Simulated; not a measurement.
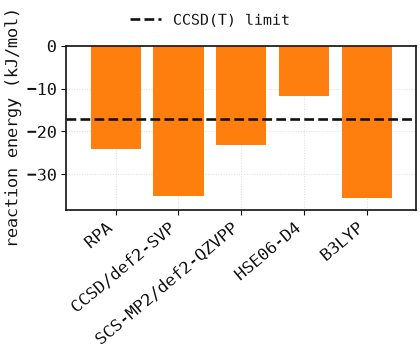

Electronic reaction energy of SnPH₅S ([PH2][SnH2][SH]) + HF (F) → SnH₃SF ([F][SnH2][SH]) + PH₃ (P) (SMILES in brackets) at several levels (functionals in def2-TZVPP unless a basis is named), isolated molecules at PBE0-D4 triple-zeta geometries, minima by their frequencies, no zero-point or thermal terms. The line is frozen-core CCSD(T) at the basis limit (MP2 extrapolated from triple and quadruple zeta, plus CCSD(T) less MP2 in a smaller set). RPA holds a correlation term that converges slowly with the basis, so part of the distance to the limit is basis error. No dispersion term is added to B3LYP. The distance of CCSD/def2-SVP and SCS-MP2/def2-QZVPP to the limit includes basis error. Core potentials past Kr.

Which level comes closest to the line (CCSD(T) limit), and which misses most?

Closest HSE06-D4 (−11.8 kJ/mol), against −17.1 kJ/mol; farthest B3LYP (−35.6 kJ/mol).

What range do the values span, the line included?

From −35.6 kJ/mol (B3LYP) to −11.8 kJ/mol (HSE06-D4).

Note: outer-core shells are correlated without core-valence functions, which makes the correlated values less sure; spin-orbit coupling is left out, and with Sn it can shift these values.
